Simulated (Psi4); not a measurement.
# GaF (SMILES [F][Ga]) at SCAN/cc-pV5Z (density fitting with def2-universal-jkfit, sweep point 4)

Aim: the vertical ionisation energy of GaF at SCAN/cc-pV5Z (density fitting with def2-universal-jkfit, sweep point 4), from 2 runs. 

The results are computed with Psi4 1.11.

### 1 The structure to begin with

GaF has 2 atoms, charge 0, and is taken as a singlet. As SMILES, `[F][Ga]`. The coordinates come from a PBE0-D4/def2-TZVP relaxation.

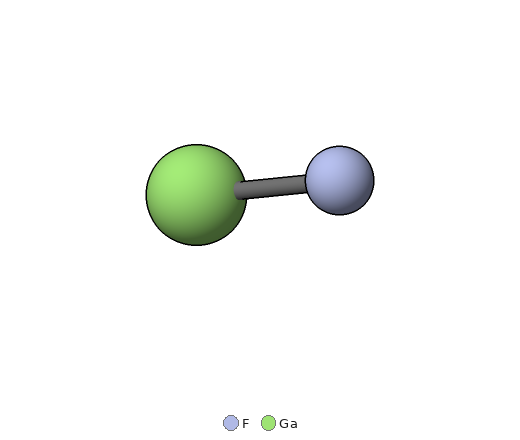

The structure, seen from a chosen angle (fluorine light blue, gallium green).

### 2 The energy at SCAN/cc-pV5Z (density fitting with def2-universal-jkfit, sweep point 4)

The input, job.dat:

```
memory 1.6 GB

molecule molecule1 {
  F      0.00000000     0.00000000     0.01190527
  Ga     0.00000000     0.00000000     3.38799548
  units bohr
  symmetry c1
}

set basis cc-pV5Z
set reference rks
set puream true
set scf_type df
set dft_radial_points 99
set dft_spherical_points 590
set df_basis_scf def2-universal-jkfit

e = energy('scan')
print_variables()
```

Launch:

```sh
$ psi4 job.dat job.out -n 1
```

job.out:

```text
Psi4 1.11 release

   => Loading Basis Set <=

    Name: CC-PV5Z
    Role: ORBITAL
    Keyword: BASIS

         ---------------------------------------------------------
                                   SCF
                              RKS Reference
                        1 Threads,   1525 MiB Core
         ---------------------------------------------------------

  ==> Geometry <==

    Molecular point group: c1
    Full point group: C_inf_v

    Geometry (in Bohr), charge = 0, multiplicity = 1:

       Center              X                  Y                   Z               Mass
    ------------   -----------------  -----------------  -----------------  -----------------
         F            0.000000000000     0.000000000000    -2.646592690008    18.998403162730
         GA           0.000000000000     0.000000000000     0.729497519992    68.925573500000

  Running in c1 symmetry.

  Rotational constants: A = ************  B =      0.35463  C =      0.35463 [cm^-1]
  Rotational constants: A = ************  B =  10631.55238  C =  10631.55238 [MHz]
  Nuclear repulsion =   82.639971874448236

  Charge       = 0
  Multiplicity = 1
  Electrons    = 40
  Nalpha       = 20
  Nbeta        = 20

  ==> Algorithm <==

  SCF Algorithm Type is DF.
  DIIS enabled.
  MOM disabled.
  Fractional occupation disabled.
  Guess Type is SAD.
  Energy threshold   = 1.00e-06
  Density threshold  = 1.00e-06
  Integral threshold = 1.00e-12

  ==> Primary Basis <==

  Basis Set: CC-PV5Z
    Blend: CC-PV5Z
    Number of shells: 47
    Number of basis functions: 195
    Number of Cartesian functions: 266
    Spherical Harmonics?: true
    Max angular momentum: 5

  ==> DFT Potential <==

   => LibXC <=

    Version 7.1.2

   => Composite Functional: SCAN <=

    Deriv               =              1
    GGA                 =           TRUE
    Meta                =           TRUE

    Exchange Hybrid     =          FALSE
    MP2 Hybrid          =          FALSE

   => Exchange Functionals <=

    1.0000   XC_MGGA_X_SCAN

   => Correlation Functionals <=

    1.0000   XC_MGGA_C_SCAN

   => LibXC Density Thresholds  <==

    XC_MGGA_C_SCAN:  1.00E-15
    XC_MGGA_X_SCAN:  1.00E-15

   => Molecular Quadrature <=

    Radial Scheme          =       TREUTLER
    Pruning Scheme         =           NONE
    Nuclear Scheme         =       TREUTLER

    Blocking Scheme        =         OCTREE
    BS radius alpha        =              1
    Pruning alpha          =              1
    Radial Points          =             99
    Spherical Points       =            590
    Total Points           =         113016
    Total Blocks           =            942
    Max Points             =            256
    Max Functions          =            195
    Weights Tolerance      =       1.00E-15

   => Loading Basis Set <=

    Name: DEF2-UNIVERSAL-JKFIT
    Role: JKFIT
    Keyword: DF_BASIS_SCF

  ==> Integral Setup <==

  DFHelper Memory: AOs need 0.108 GiB; user supplied 0.108 GiB.
  SCF_SUBTYPE=INCORE selected. In-core MEM_DF algorithm will be used.
  Using in-core AOs.

  ==> MemDFJK: Density-Fitted J/K Matrices <==

    J tasked:                   Yes
    K tasked:                    No
    wK tasked:                   No
    Memory [MiB]:               110
    Algorithm:                 Core
    Schwarz Cutoff:           1E-12
    Mask sparsity (%):       0.0000
    Fitting Condition:        1E-10

   => Auxiliary Basis Set <=

  Basis Set: DEF2-UNIVERSAL-JKFIT
    Blend: DEF2-UNIVERSAL-JKFIT
    Number of shells: 85
    Number of basis functions: 343
    Number of Cartesian functions: 464
    Spherical Harmonics?: true
    Max angular momentum: 5

  Cached 50.0% of DFT collocation blocks in 0.645 [GiB].

  Minimum eigenvalue in the overlap matrix is 1.1520615597E-04.
  Reciprocal condition number of the overlap matrix is 2.2128665607E-05.
    Using symmetric orthogonalization.

  ==> Pre-Iterations <==

  SCF Guess: Superposition of Atomic Densities via on-the-fly atomic UHF (no occupation information).

   -------------------------
    Irrep   Nso     Nmo
   -------------------------
     A        195     195
   -------------------------
    Total     195     195
   -------------------------

  ==> Iterations <==

                           Total Energy        Delta E     RMS |[F,P]|

   @DF-RKS iter SAD: -2021.50808748164218   -2.02151e+03   0.00000e+00
   @DF-RKS iter   1: -2022.73810028222670   -1.23001e+00   2.07840e-02 ADIIS/DIIS
   @DF-RKS iter   2: -1971.92084869390169    5.08173e+01   5.19991e-02 ADIIS/DIIS
   @DF-RKS iter   3: -2024.72948366380206   -5.28086e+01   4.71703e-03 ADIIS/DIIS
   @DF-RKS iter   4: -2024.72275413273746    6.72953e-03   4.42197e-03 ADIIS/DIIS
   @DF-RKS iter   5: -2024.95195282028044   -2.29199e-01   8.81483e-04 ADIIS/DIIS
   @DF-RKS iter   6: -2024.95945498064566   -7.50216e-03   1.35363e-04 ADIIS/DIIS
   @DF-RKS iter   7: -2024.95958117017858   -1.26190e-04   5.36187e-05 DIIS
   @DF-RKS iter   8: -2024.95960643879562   -2.52686e-05   6.76982e-06 DIIS
   @DF-RKS iter   9: -2024.95960720188918   -7.63094e-07   2.14603e-06 DIIS
   @DF-RKS iter  10: -2024.95960726579074   -6.39016e-08   3.69744e-07 DIIS
  Energy and wave function converged.

  ==> Post-Iterations <==

   Electrons on quadrature grid:
      Ntotal   =   40.0000005604 ; deviation = 5.604e-07

    Orbital Energies [Eh]
    ---------------------

    Doubly Occupied:

       1A   -372.066867     2A    -45.752234     3A    -40.466019
       4A    -40.466019     5A    -40.462634     6A    -24.424530
       7A     -5.444079     8A     -3.707231     9A     -3.707231
      10A     -3.698821    11A     -1.075638    12A     -0.752340
      13A     -0.752339    14A     -0.746603    15A     -0.746603
      16A     -0.742816    17A     -0.404783    18A     -0.334306
      19A     -0.334306    20A     -0.260641

    Virtual:

      21A     -0.073318    22A     -0.073317    23A      0.015956
      24A      0.094144    25A      0.124461    26A      0.124461
      27A      0.155958    28A      0.156408    29A      0.156422
      30A      0.185619    31A      0.185619    32A      0.230579
      33A      0.404453    34A      0.428629    35A      0.428703
      36A      0.446186    37A      0.446186    38A      0.454111
      39A      0.454838    40A      0.454838    41A      0.509831
      42A      0.509831    43A      0.528669    44A      0.528702
      45A      0.544855    46A      0.544866    47A      0.544867
      48A      0.599397    49A      0.599397    50A      0.599483
      51A      0.728188    52A      1.079506    53A      1.079978
      54A      1.084423    55A      1.178444    56A      1.178511
      57A      1.180096    58A      1.180096    59A      1.187547
      60A      1.187547    61A      1.225250    62A      1.225250
      63A      1.235642    64A      1.235788    65A      1.291370
      66A      1.382748    67A      1.382748    68A      1.393007
      69A      1.503063    70A      1.526590    71A      1.526591
      72A      1.534874    73A      1.534897    74A      1.570205
      75A      1.570333    76A      1.713525    77A      1.713525
      78A      1.713905    79A      1.989285    80A      1.989285
      81A      2.005741    82A      2.278260    83A      2.298676
      84A      2.298676    85A      2.600750    86A      2.600750
      87A      2.625471    88A      2.625471    89A      2.626817
      90A      2.626822    91A      2.651997    92A      2.733357
      93A      2.733357    94A      2.792095    95A      2.792114
      96A      2.875633    97A      2.875676    98A      2.883463
      99A      2.883463   100A      3.040772   101A      3.114347
     102A      3.114347   103A      3.232051   104A      3.232051
     105A      3.266536   106A      3.266632   107A      3.282811
     108A      3.282935   109A      3.313783   110A      3.313783
     111A      3.322844   112A      3.472871   113A      3.472871
     114A      3.484229   115A      3.554997   116A      3.710342
     117A      3.710981   118A      3.913728   119A      3.913728
     120A      4.051063   121A      4.051416   122A      4.094871
     123A      4.136203   124A      4.136357   125A      4.265707
     126A      4.265707   127A      4.453832   128A      4.903020
     129A      4.903020   130A      5.788071   131A      5.915073
     132A      5.915073   133A      6.735469   134A      7.498508
     135A      7.498582   136A      7.557099   137A      7.557099
     138A      7.697445   139A      7.697445   140A      7.723698
     141A      7.729998   142A      7.730290   143A      7.976351
     144A      7.976351   145A      8.513612   146A      9.186339
     147A      9.186339   148A      9.485148   149A      9.485268
     150A      9.873590   151A      9.925441   152A      9.925441
     153A     10.408847   154A     10.408905   155A     10.787507
     156A     10.787508   157A     10.835473   158A     11.236960
     159A     13.469656   160A     18.365339   161A     18.365339
     162A     18.366140   163A     18.366825   164A     18.372369
     165A     18.372576   166A     18.372588   167A     18.372588
     168A     18.384381   169A     18.384381   170A     18.402059
     171A     18.691844   172A     18.691844   173A     19.406212
     174A     23.658473   175A     23.659380   176A     23.682875
     177A     23.682875   178A     23.759218   179A     23.759799
     180A     23.863368   181A     23.863368   182A     23.926831
     183A     25.047797   184A     25.047797   185A     25.246022
     186A     25.246638   187A     25.543188   188A     25.543188
     189A     25.712722   190A     28.345187   191A     28.345408
     192A     28.586330   193A     28.586330   194A     28.722666
     195A     76.370936

    Final Occupation by Irrep:
              A
    DOCC [    20 ]
    NA   [    20 ]
    NB   [    20 ]

  @DF-RKS Final Energy: -2024.95960726579074

   => Energetics <=

    Nuclear Repulsion Energy =             82.6399718744482357
    One-Electron Energy =               -2989.4733277246887155
    Two-Electron Energy =                 967.5394584667051276
    DFT Exchange-Correlation Energy =     -85.6657098822555270
    Empirical Dispersion Energy =           0.0000000000000000
    VV10 Nonlocal Energy =                  0.0000000000000000
    Total Energy =                      -2024.9596072657907371

Computation Completed

Properties will be evaluated at   0.000000,   0.000000,   0.000000 [a0]

Properties computed using the SCF density matrix

 Multipole Moments:

 ------------------------------------------------------------------------------------
     Multipole            Electronic (a.u.)      Nuclear  (a.u.)        Total (a.u.)
 ------------------------------------------------------------------------------------

 L = 1.  Multiply by 2.5417464519 to convert [e a0] to [Debye]
 Dipole X            :          0.0000000            0.0000000            0.0000000
 Dipole Y            :         -0.0000000            0.0000000           -0.0000000
 Dipole Z            :          2.0518158           -1.2049111            0.8469047
 Magnitude           :                                                    0.8469047

 ------------------------------------------------------------------------------------

	total time  =         43 seconds =       0.72 minutes

  Variable Map:
  ----------------------------------------------------------------------------
  "CURRENT ENERGY"              =>   -2024.959607265791
  "CURRENT REFERENCE ENERGY"    =>   -2024.959607265791
  "DD SOLVATION ENERGY"         =>       0.000000000000
  "DFT FUNCTIONAL TOTAL ENERGY" =>   -2024.959607265791
  "DFT TOTAL ENERGY"            =>   -2024.959607265791
  "DFT VV10 ENERGY"             =>       0.000000000000
  "DFT XC ENERGY"               =>     -85.665709882256
  "GRID ELECTRONS ALPHA"        =>      20.000000280207
  "GRID ELECTRONS BETA"         =>      20.000000280207
  "GRID ELECTRONS TOTAL"        =>      40.000000560414
  "NUCLEAR REPULSION ENERGY"    =>      82.639971874448
  "ONE-ELECTRON ENERGY"         =>   -2989.473327724689
  "PCM POLARIZATION ENERGY"     =>       0.000000000000
  "PE ENERGY"                   =>       0.000000000000
  "SCF ITERATION ENERGY"        =>   -2024.959607265791
  "SCF ITERATIONS"              =>      10.000000000000
  "SCF TOTAL ENERGY"            =>   -2024.959607265791
  "TWO-ELECTRON ENERGY"         =>     967.539458466705
  "XC GRID RADIAL POINTS"       =>      99.000000000000
  "XC GRID SPHERICAL POINTS"    =>     590.000000000000
  "XC GRID TOTAL POINTS"        =>  113016.000000000000

  Array Variable Map:
  ----------------------------------------------------------------------------
  "CURRENT DIPOLE"              =>       0.000000000000 ... 0.846904674623 1 by 3
  "SCF DIPOLE"                  =>       0.000000000000 ... 0.846904674623 1 by 3
  "SCF TOTAL ENERGIES"          =>   -2021.508087481642 ... -2024.959607265791 1 by 11

    Psi4 run time: 0:00:43.41
```

Wall time 45 s (1 thread of Intel Xeon at 2.70GHz, shared host); peak memory 1.9 GiB.

(Continued in part 2 of 2.)
